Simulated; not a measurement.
Geometry relaxation, with input and output: CH7BFN (part 1 of 2)

- system: CH7BFN
- method: RKS PBE-D4/def2-SVP

The input holds or restrains some coordinates. It belongs to a series of runs on one base structure; here: pulled along the bonds that form and break, towards end B. Figures and captions count atoms from 1; the log counts them from 0 in places.

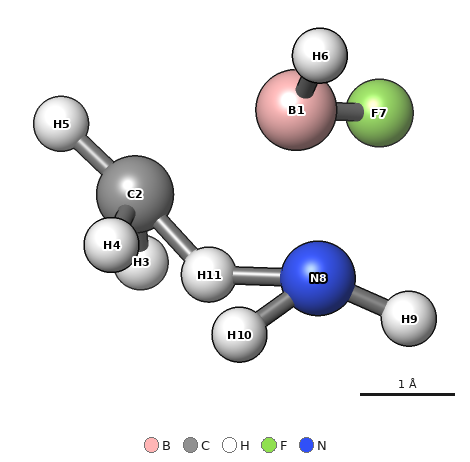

Figure 1. The structure as given in the input (ball-and-stick view, seen at a tilt; atoms are numbered from 1 in the order of the input). Bond lengths as drawn: B–F 1.32 Å, B–H 1.19 Å, C–H 1.11 to 1.21 Å and H–N 1.06 to 1.19 Å.

## Input
```yaml
crystal:
  periodic: [false, false, false]
  atoms:
    - { symbol: B, position_ang: [0.0, 0.0, 0.0] }
    - { symbol: C, position_ang: [0.0, 0.0, 1.95] }
    - { symbol: H, position_ang: [-0.9996, -0.3092, 2.3205] }
    - { symbol: H, position_ang: [0.7676, -0.7111, 2.3205] }
    - { symbol: H, position_ang: [0.232, 1.0203, 2.3205] }
    - { symbol: H, position_ang: [1.0305, 0.0, -0.595] }
    - { symbol: F, position_ang: [-1.1431, 0.0, -0.66] }
    - { symbol: "N", position_ang: [-0.2369, -1.7396, 0.5833] }
    - { symbol: H, position_ang: [-0.6522, -2.4652, -0.0683] }
    - { symbol: H, position_ang: [0.0425, -2.0107, 1.5692] }
    - { symbol: H, position_ang: [-0.1566, -1.1499, 1.6165] }
basis:
  gaussian: { orbitals: def2-SVP }
hamiltonian:
  xc: pbe
  dispersion: d4
relax:
  f_tol: 0.15
  max_steps: 25
  restrain:
    - { distance: [0, 7], at: 1.55, k: 30.0 }
    - { distance: [10, 1], at: 1.11, k: 30.0 }
    - { distance: [0, 1], at: 2.8, k: 30.0 }
    - { distance: [10, 7], at: 2.26, k: 30.0 }
output:
  orbitals: {}
```

Run on 2 threads of Intel Xeon (Sapphire Rapids), 32 GiB of memory available, shared host.

Run as:
```bash
dft run input.yaml --threads 2 --pin off --max-ram 3072MiB --backend cpu --events-out ev --progress --plain --runs-dir out
```

## Log
```
The last accepted step is kept in [file] (removed where the run ends without a failure and the disk answers)
Engine: dft, x86_64-unknown-linux-gnu
Functional definition: PBE
  parameter kappa = 0.804
  parameter beta = 0.06672455060314922
  exchange = pbe_x(kappa = kappa, mu = beta*pi^2/3)
  correlation = pbe_c(beta = beta)
1038 factors; their error is unknown
mean field evaluation 1: about -6006.2592 eV, gradient 7.2e1 eV
mean field evaluation 2: about -5968.7149 eV, gradient 1.3e2 eV
mean field evaluation 4: about -6017.5277 eV, gradient 1.1e1 eV
mean field evaluation 8: about -6017.7981 eV, gradient 2.3e-1 eV
mean field evaluation 16: about -6017.7553 eV, gradient 2.7e-3 eV
mean field -6017.75527737 eV, -221.1484274624 hartree, gradient 3.9e-5 eV, S^2 0.000000; 0 other end points of the search recorded, 0 dependent functions left out
the calculation of the forces begins
reference -6017.75530980 eV, -221.1484286541 hartree; 17, 17 occupied and 74, 74 virtual orbitals, 1038 factors
relax step   1: F+E_penalty+E_count = -6017.91155122 eV  Δ(F+E_penalty+E_count) = +0.000e0 eV  max|allowed force component| = 5.594e0 eV/Å  E_restraint = 29.42838788 eV  max|allowed force component, restraints' pulls added| = 3.276e1 eV/Å  Δτ_max = 0.0000 Å  (30 SCF iters, accepted)
  distance B 0 - N 7 = 1.8500 Å
  distance H 10 - C 1 = 1.2075 Å
  distance B 0 - C 1 = 1.9500 Å
  distance H 10 - N 7 = 1.1923 Å
these checks for a lower state are left out or cut short: starts, cluster_reference, orbital_swaps, neighbouring_geometries, increment
1038 factors; their error is unknown
mean field -6018.43211213 eV, -221.1733006810 hartree, gradient 1.9e-5 eV, S^2 0.000000; 0 other end points of the search recorded, 0 dependent functions left out
[... from here on the field's lines of each further geometry are left out, up to the last ...]
relax step   2: F+E_penalty+E_count = -6018.58613018 eV  Δ(F+E_penalty+E_count) = -6.746e-1 eV  max|allowed force component| = 4.663e0 eV/Å  E_restraint = 13.24093401 eV  max|allowed force component, restraints' pulls added| = 1.908e1 eV/Å  Δτ_max = 0.1948 Å  (35 SCF iters, accepted)
relax step   3: F+E_penalty+E_count = -6018.84034227 eV  Δ(F+E_penalty+E_count) = -2.542e-1 eV  max|allowed force component| = 4.260e0 eV/Å  E_restraint = 3.59253430 eV  max|allowed force component, restraints' pulls added| = 8.004e0 eV/Å  Δτ_max = 0.1934 Å  (34 SCF iters, accepted)
relax step   4: F+E_penalty+E_count = -6020.26605213 eV  Δ(F+E_penalty+E_count) = -1.426e0 eV  max|allowed force component| = 4.624e0 eV/Å  E_restraint = 0.31238466 eV  max|allowed force component, restraints' pulls added| = 2.818e0 eV/Å  Δτ_max = 0.1957 Å  (34 SCF iters, accepted)
relax step   5: F+E_penalty+E_count = -6022.09123216 eV  Δ(F+E_penalty+E_count) = -1.825e0 eV  max|allowed force component| = 3.489e0 eV/Å  E_restraint = 0.07889372 eV  max|allowed force component, restraints' pulls added| = 2.841e0 eV/Å  Δτ_max = 0.1942 Å  (35 SCF iters, accepted)
relax step   6: F+E_penalty+E_count = -6023.49932122 eV  Δ(F+E_penalty+E_count) = -1.408e0 eV  max|allowed force component| = 2.669e0 eV/Å  E_restraint = 0.05148552 eV  max|allowed force component, restraints' pulls added| = 3.157e0 eV/Å  Δτ_max = 0.1951 Å  (30 SCF iters, accepted)
relax step   7: F+E_penalty+E_count = -6024.27519944 eV  Δ(F+E_penalty+E_count) = -7.759e-1 eV  max|allowed force component| = 1.923e0 eV/Å  E_restraint = 0.03017283 eV  max|allowed force component, restraints' pulls added| = 1.956e0 eV/Å  Δτ_max = 0.1951 Å  (27 SCF iters, accepted)
relax step   8: F+E_penalty+E_count = -6024.54308138 eV  Δ(F+E_penalty+E_count) = -2.679e-1 eV  max|allowed force component| = 1.874e0 eV/Å  E_restraint = 0.02985546 eV  max|allowed force component, restraints' pulls added| = 1.439e0 eV/Å  Δτ_max = 0.1947 Å  (28 SCF iters, accepted)
relax step   9: F+E_penalty+E_count = -6024.75867002 eV  Δ(F+E_penalty+E_count) = -2.156e-1 eV  max|allowed force component| = 1.897e0 eV/Å  E_restraint = 0.05139851 eV  max|allowed force component, restraints' pulls added| = 9.705e-1 eV/Å  Δτ_max = 0.2000 Å  (28 SCF iters, accepted)
relax step  10: F+E_penalty+E_count = -6024.90289829 eV  Δ(F+E_penalty+E_count) = -1.442e-1 eV  max|allowed force component| = 2.288e0 eV/Å  E_restraint = 0.07622815 eV  max|allowed force component, restraints' pulls added| = 4.230e-1 eV/Å  Δτ_max = 0.2000 Å  (27 SCF iters, accepted)
relax step  11: F+E_penalty+E_count = -6024.96537596 eV  Δ(F+E_penalty+E_count) = -6.248e-2 eV  max|allowed force component| = 2.396e0 eV/Å  E_restraint = 0.08723622 eV  max|allowed force component, restraints' pulls added| = 3.840e-1 eV/Å  Δτ_max = 0.2000 Å  (34 SCF iters, accepted)
relax step  12: F+E_penalty+E_count = -6024.97218550 eV  Δ(F+E_penalty+E_count) = -6.810e-3 eV  max|allowed force component| = 2.525e0 eV/Å  E_restraint = 0.08594343 eV  max|allowed force component, restraints' pulls added| = 6.083e-1 eV/Å  Δτ_max = 0.1425 Å  (26 SCF iters, accepted)
relax step  13: F+E_penalty+E_count = -6024.98311426 eV  Δ(F+E_penalty+E_count) = -1.093e-2 eV  max|allowed force component| = 1.895e0 eV/Å  E_restraint = 0.08676282 eV  max|allowed force component, restraints' pulls added| = 8.752e-1 eV/Å  Δτ_max = 0.1907 Å  (33 SCF iters, accepted)
relax step  14: F+E_penalty+E_count = -6025.00563179 eV  Δ(F+E_penalty+E_count) = -2.252e-2 eV  max|allowed force component| = 2.092e0 eV/Å  E_restraint = 0.09079004 eV  max|allowed force component, restraints' pulls added| = 3.405e-1 eV/Å  Δτ_max = 0.0685 Å  (27 SCF iters, accepted)
relax step  15: F+E_penalty+E_count = -6025.00991291 eV  Δ(F+E_penalty+E_count) = -4.281e-3 eV  max|allowed force component| = 2.501e0 eV/Å  E_restraint = 0.09119834 eV  max|allowed force component, restraints' pulls added| = 3.689e-1 eV/Å  Δτ_max = 0.0913 Å  (27 SCF iters, accepted)
the calculation of the forces begins
reference -6024.87843401 eV, -221.4101986406 hartree; 17, 17 occupied and 74, 74 virtual orbitals, 1038 factors
relax step  16: F+E_penalty+E_count = -6025.01463582 eV  Δ(F+E_penalty+E_count) = -4.723e-3 eV  max|allowed force component| = 2.279e0 eV/Å  E_restraint = 0.09124289 eV  max|allowed force component, restraints' pulls added| = 4.135e-2 eV/Å  Δτ_max = 0.0717 Å  (27 SCF iters, accepted)
```

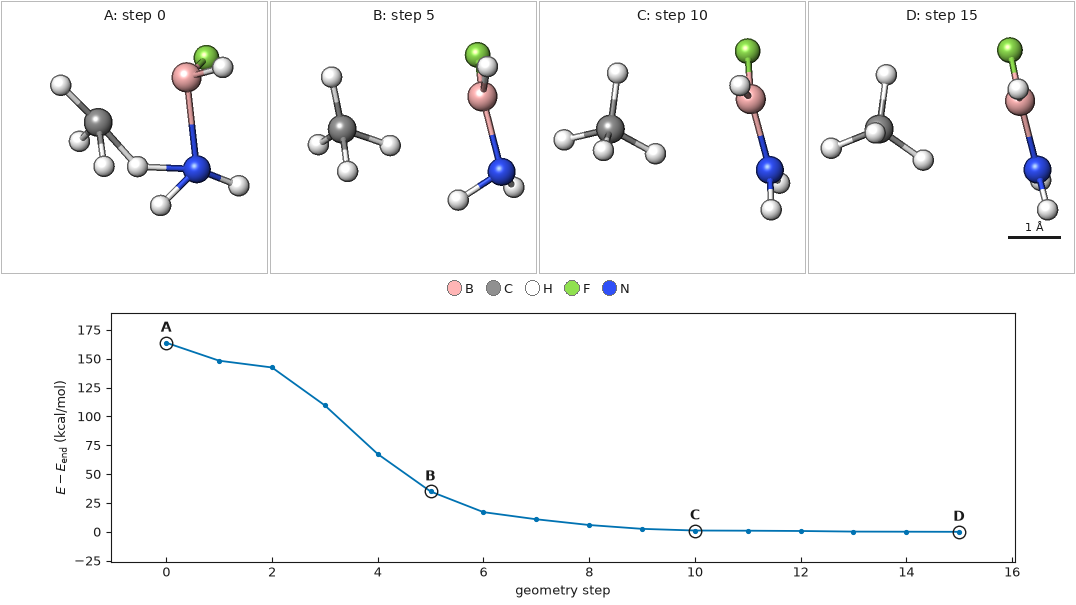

Figure 2. Frames of the restrained relaxation (ball-and-stick view, seen at a tilt) above the curves, on which the letters mark them (the first geometry is step 0 here and step 1 in the log).

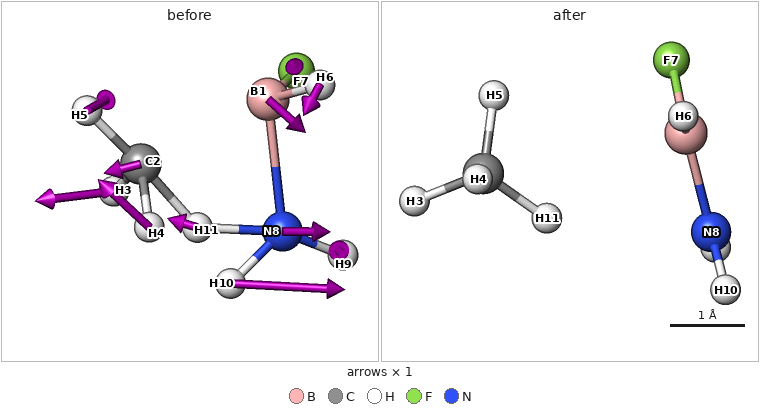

Figure 3. Before (left) and after (right) the restrained relaxation, at one scale (ball-and-stick view, seen at a tilt). The pink arrows give the displacements, at true length. The energy falls by 163.8 kcal/mol in 15 geometry steps. Largest force component: 5.6 eV/Å at the start, 2.3 eV/Å at the end. The atom that moves furthest after the best rigid fit is H10 (1.57 Å). By element the largest moves are H 1.57 Å, B 0.69 Å, N 0.67 Å, C 0.53 Å, F 0.33 Å. Distances before and after: N8–H11 1.192 → 2.270 Å, B1–N8 1.850 → 1.474 Å, C2–H11 1.207 → 1.108 Å, N8–H10 1.060 → 1.018 Å. Bonds break: N8–H11 (1.19 → 2.27 Å). Among the angles that change: H5–C2–H11 174.1° → 110.0°, H4–C2–H11 64.6° → 109.4°, H3–C2–H11 73.1° → 109.8°. (Atoms are counted from 1 in the order of the input.)

```
  distance B 0 - N 7 = 1.4735 Å
  distance H 10 - C 1 = 1.1082 Å
  distance B 0 - C 1 = 2.8117 Å
  distance H 10 - N 7 = 2.2698 Å
1038 factors; their error is unknown
mean field -6024.87839968 eV, -221.4101973789 hartree, gradient 2.2e-5 eV, S^2 0.000000; 1 other end points of the search recorded, 0 dependent functions left out
the calculation of the forces begins
reference -6024.87843401 eV, -221.4101986406 hartree; 17, 17 occupied and 74, 74 virtual orbitals, 1038 factors
Total energy: -6025.01467015 eV, -221.4152052263 hartree
Atom 0 at     0.136008    -0.604893    -0.243833 Å, force    -0.496464    -2.278664    -0.054650 eV/Å
Atom 1 at    -0.165187     0.065653     2.470058 Å, force    -0.047538     0.064624     0.351869 eV/Å
Atom 2 at    -0.782525     0.047449     3.389167 Å, force     0.009416    -0.001309     0.006130 eV/Å
Atom 3 at     0.899032     0.189651     2.746464 Å, force    -0.005098     0.007518    -0.005031 eV/Å
Atom 4 at    -0.483242     0.918432     1.842787 Å, force    -0.000797    -0.013979    -0.001601 eV/Å
Atom 5 at     1.277878    -0.211768    -0.120254 Å, force     0.002705    -0.008990     0.002308 eV/Å
Atom 6 at    -0.831470     0.240631    -0.635647 Å, force     0.007373    -0.004480    -0.004396 eV/Å
Atom 7 at    -0.207048    -2.024490    -0.047967 Å, force     0.554247     2.050871    -0.573938 eV/Å
Atom 8 at    -1.154414    -2.381887    -0.170004 Å, force    -0.015010    -0.005117    -0.000899 eV/Å
Atom 9 at     0.487974    -2.720831     0.214171 Å, force     0.002288     0.003140    -0.000095 eV/Å
Atom 10 at    -0.292807    -0.883346     1.912259 Å, force    -0.011123     0.186387     0.280304 eV/Å
Dipole moment:     0.011305    -0.448370     0.089967 e Å
```

## Trajectory as extended XYZ (Å, eV, eV/Å), 16 frames, from step=1 to step=16
```
11
Properties=species:S:1:pos:R:3:forces:R:3 step=1 energy=-6017.91155
B     0.0000    0.0000    0.0000    0.4429  -4.3081   3.8090
C     0.0000    0.0000    1.9500    0.1192   5.5941  -0.2871
H    -0.9996   -0.3092    2.3205   -0.2162   0.7601   0.3849
H     0.7676   -0.7111    2.3205    0.8669   0.6804   0.6276
H     0.2320    1.0203    2.3205    0.1614  -0.3396   0.4843
H     1.0305    0.0000   -0.5950    0.6883   0.8245  -0.1193
F    -1.1431    0.0000   -0.6600   -1.5285   1.6943  -0.7449
N    -0.2369   -1.7396    0.5833    0.9807  -1.7448  -2.1727
H    -0.6522   -2.4652   -0.0683    0.1086   0.4288   1.6821
H     0.0425   -2.0107    1.5692    1.5150  -5.4672  -1.7291
H    -0.1566   -1.1499    1.6165   -3.1384   1.8777  -1.9348
11
Properties=species:S:1:pos:R:3:forces:R:3 step=2 energy=-6018.58613
B    -0.0007   -0.1501   -0.1241   -0.8554  -4.6629   3.2013
C    -0.0007    0.0495    2.1299   -0.0048   0.4111  -1.3664
H    -1.0206   -0.2910    2.3504   -0.7091   0.6719   1.2561
H     0.7909   -0.6975    2.3505    0.9139   0.5419   1.4433
H     0.2438    1.0544    2.3658    0.3889   1.1642   0.3884
H     1.0531    0.0124   -0.6222    0.7715   0.9300  -0.2677
F    -1.1819    0.0286   -0.6961   -0.6617   1.5715  -0.5804
N    -0.2033   -1.7820    0.4379    2.0297   1.4236   2.2453
H    -0.6687   -2.4938   -0.0918   -0.6648  -0.9674  -0.0794
H     0.0519   -2.0541    1.4980    0.1550  -2.0041  -3.5074
H    -0.1795   -1.0417    1.7590   -1.3633   0.9202  -2.7331
11
Properties=species:S:1:pos:R:3:forces:R:3 step=3 energy=-6018.84034
B    -0.0121   -0.3094   -0.2331   -0.9344  -3.8719   1.8922
C     0.0005    0.0739    2.2791    0.1840  -1.0203   0.1254
H    -1.0373   -0.2792    2.3834   -1.0029   0.7737   1.9334
H     0.8096   -0.6914    2.3855    0.8800   0.6136   2.0168
H     0.2535    1.0867    2.3675    0.3703   1.6571  -0.4250
H     1.0641    0.0317   -0.6250    0.2415   0.8155   0.0053
F    -1.2008    0.0581   -0.7083   -0.0433   1.0499  -0.4691
N    -0.1383   -1.8196    0.2958    2.2057   1.6020   3.6427
H    -0.6909   -2.5257   -0.1156   -1.2133  -1.0930  -0.7316
H     0.0409   -2.0580    1.4115   -0.1596  -0.6324  -4.2602
H    -0.2050   -0.9325    1.9165   -0.5280   0.1057  -3.7299
11
Properties=species:S:1:pos:R:3:forces:R:3 step=4 energy=-6020.26605
B    -0.0234   -0.4692   -0.3103   -0.2237  -1.5417   0.4805
C     0.0104    0.1087    2.4105   -0.0314  -1.3216   1.3179
H    -1.0630   -0.2367    2.5135   -0.2236   1.2262   2.5768
H     0.8296   -0.6653    2.5084    0.4540   0.9838   2.3562
H     0.2687    1.1565    2.3267   -0.0953   0.1738  -1.1925
H     1.0543    0.0619   -0.5982   -0.4903   0.1667   0.3450
F    -1.1947    0.0769   -0.7109    0.5331  -0.0821  -0.1029
N    -0.0324   -1.9107    0.1587    0.1502   0.1838   1.6999
H    -0.7530   -2.5684   -0.1521   -0.3525   0.3250  -0.2286
H     0.0410   -2.0799    1.2294    0.4373  -0.1337  -2.6280
H    -0.2534   -0.8391    1.9815   -0.1577   0.0198  -4.6243
```

Cost: the PBE-D4/def2-SVP relaxation behind this (11 atoms in its input) took 19 s of wall time on 2 threads of Intel Xeon Platinum 8488C (Sapphire Rapids). The machine was shared, so the time is rough. The program was a development build.
